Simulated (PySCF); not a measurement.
Input file:

```
{"job": {"kind": "nmr", "xc": "PBE0", "basis": "pcSseg-1"}, "charge": 0, "multiplicity": 1}
C     -2.236952    -0.624467     0.785977
O     -1.467642    -1.425832    -0.075027
C     -0.789119    -0.681296    -1.066387
C      0.391976     0.061403    -0.526209
C      0.860146     1.240761    -0.967392
B      2.132823     1.691137    -0.172411
O      2.476441     0.792131     0.777110
Si     1.507824    -0.546502     0.882740
H     -3.044032    -0.121525     0.237444
H     -1.625813     0.135350     1.285999
H     -2.667019    -1.292805     1.529268
H     -0.441216    -1.427049    -1.790886
H     -1.486665    -0.000179    -1.579526
H      0.377527     1.772401    -1.778656
H      2.762811     2.668467    -0.306583
H      0.917624    -0.527306     2.214986
H      2.324287    -1.702659     0.539642
```

Run with:

```sh
OMP_NUM_THREADS=1 python probes_run.py task.json out
```

Geometry: GFN2-xTB.

All numbers below come from PBE0/pcSseg-1, SCF density, gas phase, non-relativistic (PySCF).

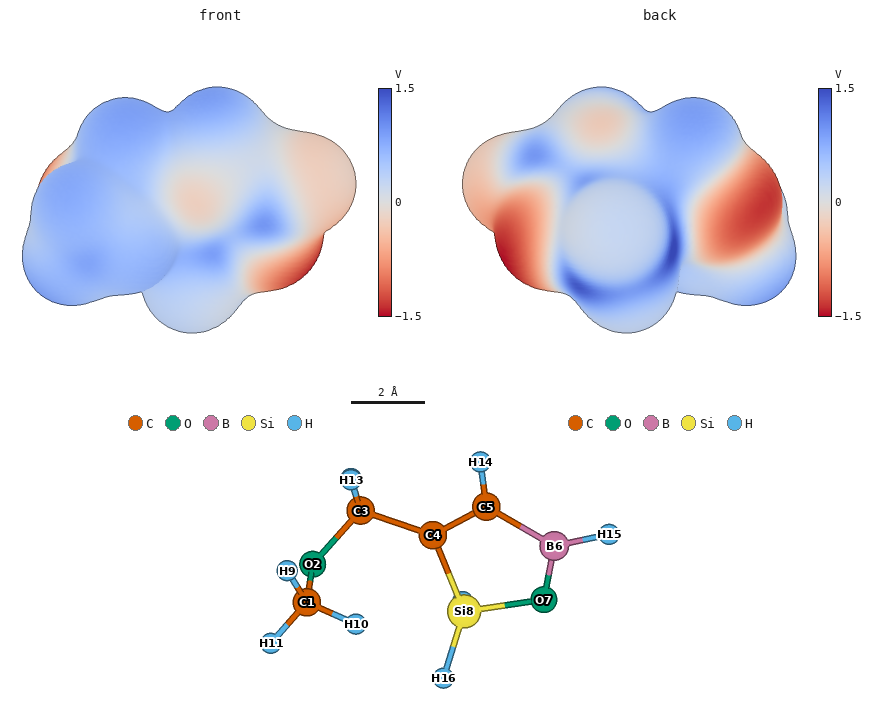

C4H9BO2Si (SMILES COCC1=CBO[SiH2]1). The molecular electrostatic potential painted on the density surface at 0.002 e/bohr³, seen from the front and from behind; the colour scale runs from red (negative) to blue (positive). The bare structure is drawn below in the same view.

**Describe the electrostatic potential map.**

The most negative region (about −1.4 V, or −32 kcal/mol for a unit charge) lies over O7, the most positive (about +1.4 V, or +32 kcal/mol for a unit charge) over Si8. O7 is a likely acceptor of a hydrogen bond.

Time and hardware: the PBE0/pcSseg-1 NMR shielding run behind this (17 atoms in its input) needed 37 s of wall time on one thread of Arm Neoverse V2, with a peak memory of 0.76 GiB. The host was shared with other jobs, which can slow a run.
